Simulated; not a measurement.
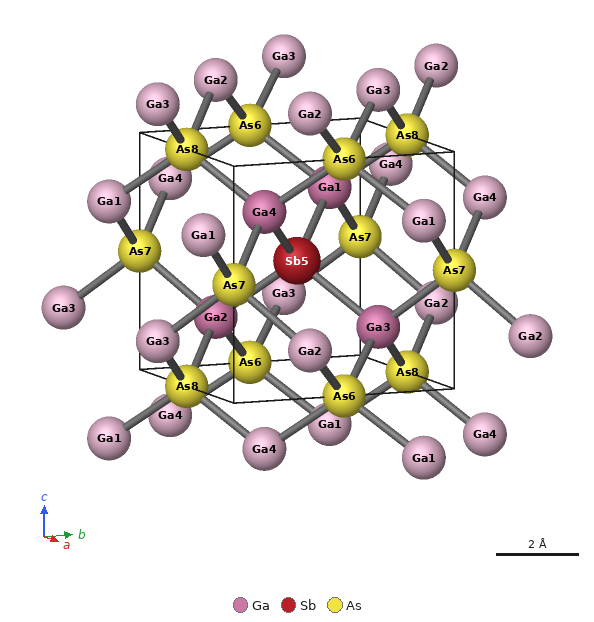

Fig. 1: The structure (ball-and-stick view of the cell of the calculation, seen slightly off an axis; neighbours outside the cell are drawn fainter; atoms are numbered from 1 in the order of the input). An atom can appear more than once, as a periodic image. Near neighbours in the periodic cell (some may lie outside the picture): Ga has 3 As at 2.51 Å and 1 Sb at 2.62 Å; Sb has 4 Ga at 2.62 Å; As has 4 Ga at 2.51 Å.

**Ga4SbAs3: band-structure calculation (part 1 of 2)**

- system: Ga4SbAs3 (P-43m, 8 atoms in the cell)
- method: DFT PBE, spin-orbit coupling, plane waves, PAW

The structure was made by a generator, so it may or may not be a known phase. Figures and captions count atoms from 1; the log counts them from 0 in places.

## Log
```
Engine: dft, x86_64-unknown-linux-gnu
Pseudopotentials: kind: paw_fr
Pseudopotential: Ga, paw_fr, valence charge 13, recommended cutoff 420 eV (normal), Ga.paw#standard-fr
Pseudopotential: Sb, paw_fr, valence charge 15, recommended cutoff 420 eV (normal), Sb.paw#standard-fr
Pseudopotential: As, paw_fr, valence charge 15, recommended cutoff 420 eV (normal), As.paw#standard-fr
Functional definition: PBE
  parameter kappa = 0.804
  parameter beta = 0.06672455060314922
  exchange = pbe_x(kappa = kappa, mu = beta*pi^2/3)
  correlation = pbe_c(beta = beta)
non-collinear run that drives no moment, with spin-orbit: no starting moment large enough to seed its density (crystal.atoms[].spin), no starting occupations that ask for one, no magnetisation constraint and no magnetic field, so the semilocal B_xc is pinned to zero
Crystal: 8 atoms, lattice volume = 202.020 Å³
Basis set: ecut = 420 eV, 3911 PW (Γ), exchange–correlation on 80×80×80 points (8 copies of the dense FFT grid, shifted against one another)
Bands: 136, of which v1, the nominal top of the filled ones, is band 112 counted from 1 (111 counted from 0)
Symmetry: 24 space group operations + 24 with time reversal
Magnetic group: BNS 215.71 (UNI 1573), of the structure as read, at distance tolerance 5.9e-5 Å
k-points: 20 of 216 (time reversal used)
Projection manifold: j_resolved (fully-relativistic pseudo-atomic orbitals)
Non-local potential: Ga, projectors of the file, l = 0: 2, l = 1: 4, l = 2: 6, l = 3: 2
Non-local potential: Sb, projectors of the file, l = 0: 2, l = 1: 4, l = 2: 4, l = 3: 4
Non-local potential: As, projectors of the file, l = 0: 2, l = 1: 4, l = 2: 6, l = 3: 2
PAW form: soft (Blöchl's): semilocal exchange-correlation on the pseudo side does not see the compensation charge
PAW one-centre angular grid: Ga, 590 points (default); XC on 64 Gauss nodes
PAW one-centre angular grid: Sb, 590 points (default); XC on 96 Gauss nodes
PAW one-centre angular grid: As, 590 points (default); XC on 64 Gauss nodes
Initial density: superposition of atomic densities (chi_scale 0.1, normalization cell, long waves kept (reshape's long-wave potential 0.01 eV rms))
Initial wavefunctions: pseudopotential atomic-orbital guess
Functional: x = pbe(κ = 0.804, μ = 0.2195149727645171), c = pbe(β = 0.06672455060314922)
SCF iter   1: F=—  HF=-36190.614212 eV  |F-HF|=—  |Δ(HF+E_count)|=         —  Δρ=3.43e-2  dr2=1.61e0  dr2_m=0.00e0 (ungated)  ethr=3.10e-3  |M|=0.00e0 ∫|m|=0.00e0 μB  |m|>n=0.0e0 m-floor=0.0e0 τ_xc=0.0e0  β_m=0.30  ⟨swp⟩=7.0  Hψ=12087  notcnv=0  defer=28
preconditioner: auto → Resta (q_TF=auto, 2.473 Å⁻¹)  ε∞=3.3  [insulator: Δε(μ)=0.334 eV  Ē_g=14.473 eV  σ=0.100 eV  W_gap=0.50  n_scr=56 (ndim 8)  ℏωp=22.2 eV  f_vac=0.007  D(μ)=0.11/eV (n_scr^D=0)  ε∞_Penn≈3.3]
spin=Noncollinear: Resta preconditioning applied to the charge; magnetization (m_x, m_y, m_z) channels mix plain (no charge-response kernel on spin).
SCF iter   2: F=—  HF=-36190.481174 eV  |F-HF|=—  |Δ(HF+E_count)|=   1.33e-1  Δρ=2.48e-2  dr2=9.11e-1  dr2_m=0.00e0 (ungated)  ethr=1.44e-3  |M|=0.00e0 ∫|m|=0.00e0 μB  |m|>n=0.0e0 m-floor=0.0e0 τ_xc=0.0e0  β_m=0.65  ⟨swp⟩=1.9  Hψ=3230  notcnv=0  defer=294
SCF iter   3: F=—  HF=-36190.353608 eV  |F-HF|=—  |Δ(HF+E_count)|=   1.28e-1  Δρ=4.01e-3  dr2=3.48e-2  dr2_m=0.00e0 (ungated)  ethr=8.13e-4  |M|=0.00e0 ∫|m|=0.00e0 μB  |m|>n=0.0e0 m-floor=0.0e0 τ_xc=0.0e0  β_m=0.56  ⟨swp⟩=3.1  Hψ=4110  notcnv=0  defer=328
SCF iter   4: F=—  HF=-36190.332749 eV  |F-HF|=—  |Δ(HF+E_count)|=   2.09e-2  Δρ=1.72e-3  dr2=6.84e-3  dr2_m=0.00e0 (ungated)  ethr=3.10e-5  |M|=0.00e0 ∫|m|=0.00e0 μB  |m|>n=0.0e0 m-floor=0.0e0 τ_xc=0.0e0  β_m=0.76  ⟨swp⟩=2.0  Hψ=3851  notcnv=0  defer=328
SCF iter   5: F=—  HF=-36190.338802 eV  |F-HF|=—  |Δ(HF+E_count)|=   6.05e-3  Δρ=5.60e-4  dr2=8.36e-4  dr2_m=0.00e0 (ungated)  ethr=6.10e-6  |M|=0.00e0 ∫|m|=0.00e0 μB  |m|>n=0.0e0 m-floor=0.0e0 τ_xc=0.0e0  β_m=0.79  ⟨swp⟩=2.0  Hψ=4032  notcnv=0  defer=328
SCF iter   6: F=—  HF=-36190.339748 eV  |F-HF|=—  |Δ(HF+E_count)|=   9.46e-4  Δρ=1.94e-4  dr2=7.65e-5  dr2_m=0.00e0 (ungated)  ethr=7.46e-7  |M|=0.00e0 ∫|m|=0.00e0 μB  |m|>n=0.0e0 m-floor=0.0e0 τ_xc=0.0e0  β_m=0.79  ⟨swp⟩=2.0  Hψ=4632  notcnv=0  defer=328
SCF iter   7: F=—  HF=-36190.339845 eV  |F-HF|=—  |Δ(HF+E_count)|=   9.70e-5  Δρ=6.02e-5  dr2=5.00e-6  dr2_m=0.00e0 (ungated)  ethr=6.83e-8  |M|=0.00e0 ∫|m|=0.00e0 μB  |m|>n=0.0e0 m-floor=0.0e0 τ_xc=0.0e0  β_m=0.77  ⟨swp⟩=2.0  Hψ=4962  notcnv=0  defer=330
SCF iter   8: F=—  HF=-36190.339856 eV  |F-HF|=—  |Δ(HF+E_count)|=   1.10e-5  Δρ=2.02e-5  dr2=6.03e-7  dr2_m=0.00e0 (ungated)  ethr=4.47e-9  |M|=0.00e0 ∫|m|=0.00e0 μB  |m|>n=0.0e0 m-floor=0.0e0 τ_xc=0.0e0  β_m=0.82  ⟨swp⟩=2.0  Hψ=4632  notcnv=0  defer=330
SCF iter   9: F=-36190.339859 eV  HF=-36190.339858 eV  |F-HF|=1.80e-7  |Δ(HF+E_count)|=   2.47e-6  Δρ=5.12e-6  dr2=4.79e-8  dr2_m=0.00e0 (ungated)  ethr=8.93e-11  |M|=0.00e0 ∫|m|=0.00e0 μB  |m|>n=0.0e0 m-floor=0.0e0 τ_xc=0.0e0  ⟨swp⟩=14.7  Hψ=22266  notcnv=0
SCF 1 converged in 9 iterations: F = -36190.339859 eV  dr2 = 4.79e-8
  greatest PAW one-centre occupation: 0.999 electrons in one spin orbital (limit 2), on the As atom at site 6 (counted from 0), in its partial waves of l = 2
```

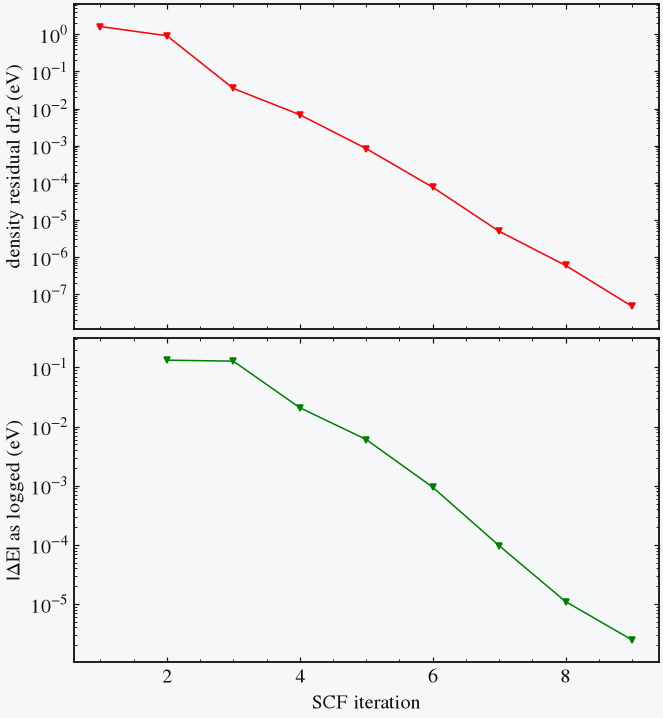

Fig. 2: Convergence of the self-consistent field: density residual dr2 and size of the energy change against the SCF iteration. The residual falls at every step.

```
NSCF: frozen V_eff on 62 k-points
SCF converged after 9 iterations
Magnetization: |M| = 0.0000 μB,  M = (+0.0000, +0.0000, +0.0000) μB
Absolute magnetization: 0.0000 μB (∫|m|)
  site 0: m = (+0.0000, +0.0000, +0.0000) μB, |m| = 0.0000 μB  (R = 1.04 Å)
  site 1: m = (+0.0000, +0.0000, +0.0000) μB, |m| = 0.0000 μB  (R = 1.04 Å)
  site 2: m = (+0.0000, +0.0000, +0.0000) μB, |m| = 0.0000 μB  (R = 1.04 Å)
  site 3: m = (+0.0000, +0.0000, +0.0000) μB, |m| = 0.0000 μB  (R = 1.04 Å)
  site 4: m = (+0.0000, +0.0000, +0.0000) μB, |m| = 0.0000 μB  (R = 1.08 Å)
  site 5: m = (+0.0000, +0.0000, +0.0000) μB, |m| = 0.0000 μB  (R = 1.04 Å)
  site 6: m = (+0.0000, +0.0000, +0.0000) μB, |m| = 0.0000 μB  (R = 1.04 Å)
  site 7: m = (+0.0000, +0.0000, +0.0000) μB, |m| = 0.0000 μB  (R = 1.04 Å)
Free energy (F): -36190.339859 eV
Harris-Foulkes:  -36190.339858 eV  (|F-HF|=1.80e-7)
Internal energy: -36190.339321 eV  (E = F + TS)
E sigma→0 (E₀):  -36190.339590 eV
Entropy (-TS):   -0.000537 eV (-0.067 meV/atom)
Fermi energy:    7.600999 eV
--- Per-component energies (eV) ---
  E_band       = -1259.490010
  E_kinetic    = 976.582168
  E_local      = -15988.758500  (includes V_loc(G=0)·N_el)
  E_nonlocal   = 51.651770
  E_hartree    = 7856.119782
  E_xc         = -650.380564
  E_vxc        = -563.072762  (∫ρ·V_xc dr)
  E_paw        = -18042.908026  (= ΣΔE_a)
  E_vpaw       = -1448.121223  (= ΣTr[D̂ρ^β])
  E_aug_tail   = -0.000376  (compensation charges beyond the density's cutoff)
  E_ewald      = -10392.645577
  E_smearing   = -0.000537  (= −TS)
  E_closure    = 0.000000  (closes the sum)
  Σ components = -36190.339859   (vs F -36190.339859, Δ=0.00e0)
--- Forces (eV/Å), atoms counted from 1 ---
  atom   1  Ga    -0.00032894     0.00032894     0.00032894
  atom   2  Ga    -0.00032894    -0.00032894    -0.00032894
  atom   3  Ga     0.00032894     0.00032894    -0.00032894
  atom   4  Ga     0.00032894    -0.00032894     0.00032894
  atom   5  Sb     0.00000000    -0.00000000     0.00000000
  atom   6  As     0.00000000    -0.00000000    -0.00000000
  atom   7  As     0.00000000    -0.00000000     0.00000000
  atom   8  As     0.00000000    -0.00000000     0.00000000
  max |Σ_I F_I| component: 1.89e-16 eV/Å
--- Stress (GPa, compression-positive) ---
        0.003609      -0.000000       0.000000
       -0.000000       0.003609      -0.000000
        0.000000      -0.000000       0.003609
  P = ⅓ Tr σ = 0.0036 GPa (0.036 kbar)
--- Band table (eV; the first three rows and the last of 20) ---
  k-point 0: bands = ["-28.2373", "-28.2373", "-28.2373", "-28.2373", "-28.2369", "-28.2369", "-28.2299", "-28.2299", "-28.2298", "-28.2298", "-28.2298", "-28.2298", "-27.5101", "-27.5101", "-27.5098", "-27.5098", "-27.5098", "-27.5098", "-27.5090", "-27.5090", "-27.5088", "-27.5088", "-27.5088", "-27.5088", "-27.5001", "-27.5001", "-27.5001", "-27.5001", "-27.4998", "-27.4998", "-21.6126", "-21.6126", "-21.6126", "-21.6126", "-20.3833", "-20.3833", "-20.3706", "-20.3706", "-20.3706", "-20.3706", "-7.6298", "-7.6298", "-7.6298", "-7.6298", "-7.6248", "-7.6248", "-7.6019", "-7.6019", "-7.6019", "-7.6019", "-7.5909", "-7.5909", "-7.5841", "-7.5841", "-7.5841", "-7.5841", "-7.1886", "-7.1886", "-7.1886", "-7.1886", "-7.1816", "-7.1816", "-7.1688", "-7.1688", "-7.1293", "-7.1293", "-7.1293", "-7.1293", "-7.1277", "-7.1277", "-7.1277", "-7.1277", "-7.1267", "-7.1267", "-7.1196", "-7.1196", "-7.1196", "-7.1196", "-7.1125", "-7.1125", "-4.7239", "-4.7239", "-2.7783", "-2.7783", "-2.7783", "-2.7783", "-1.5015", "-1.5015", "0.8147", "0.8147", "0.8373", "0.8373", "0.8373", "0.8373", "4.8321", "4.8321", "4.8321", "4.8321", "4.8627", "4.8627", "4.9015", "4.9015", "5.0482", "5.0482", "5.0482", "5.0482", "7.1560", "7.1560", "7.2624", "7.2624", "7.6004", "7.6004", "7.6004", "7.6004", "8.8635", "8.8635", "8.8995", "8.8995", "8.8995", "8.8995", "8.9709", "8.9709", "8.9709", "8.9709", "9.0071", "9.0071", "10.7776", "10.7776", "10.9644", "10.9644", "10.9644", "10.9644", "14.2874", "14.2874", "16.4745", "16.4745"]
  k-point 1: bands = ["-28.2373", "-28.2373", "-28.2372", "-28.2372", "-28.2369", "-28.2369", "-28.2299", "-28.2299", "-28.2298", "-28.2298", "-28.2298", "-28.2298", "-27.5101", "-27.5101", "-27.5098", "-27.5098", "-27.5097", "-27.5097", "-27.5090", "-27.5090", "-27.5089", "-27.5089", "-27.5089", "-27.5089", "-27.5001", "-27.5001", "-27.5001", "-27.5001", "-27.4998", "-27.4998", "-21.6126", "-21.6126", "-21.6126", "-21.6126", "-20.3833", "-20.3833", "-20.3706", "-20.3706", "-20.3706", "-20.3706", "-7.6366", "-7.6366", "-7.6265", "-7.6265", "-7.6195", "-7.6195", "-7.6039", "-7.6039", "-7.6004", "-7.6004", "-7.5910", "-7.5910", "-7.5856", "-7.5856", "-7.5824", "-7.5824", "-7.2006", "-7.2006", "-7.1850", "-7.1850", "-7.1722", "-7.1722", "-7.1692", "-7.1692", "-7.1309", "-7.1309", "-7.1295", "-7.1295", "-7.1285", "-7.1285", "-7.1276", "-7.1276", "-7.1258", "-7.1258", "-7.1226", "-7.1226", "-7.1191", "-7.1191", "-7.1131", "-7.1131", "-4.6321", "-4.6321", "-2.9501", "-2.9501", "-2.7699", "-2.7699", "-1.6024", "-1.6024", "0.8492", "0.8492", "0.8815", "0.8815", "1.2422", "1.2422", "4.6090", "4.6090", "4.6929", "4.6929", "4.7415", "4.7415", "4.7974", "4.7974", "4.9820", "4.9820", "5.1062", "5.1062", "6.0426", "6.0426", "7.0210", "7.0210", "7.2738", "7.2738", "8.4730", "8.4730", "8.8550", "8.8550", "9.3182", "9.3182", "9.3314", "9.3314", "9.4073", "9.4073", "9.4139", "9.4139", "9.5989", "9.5989", "10.5982", "10.5982", "11.3051", "11.3051", "11.3788", "11.3788", "14.8427", "14.8427", "15.5920", "15.5920"]
```

Timing: the PBE single point with spin-orbit coupling behind this (8 atoms in its input) took 1.8 min on 4 threads of Intel Xeon Platinum 8488C (Sapphire Rapids), with a peak memory of 3.2 GiB. Launch command: `dft run input.yaml --threads 4 --pin off --max-ram 8192MiB --backend cpu --events-out ev --progress --plain --runs-dir out`. The host was shared, so the time is rough. The program was a development build.
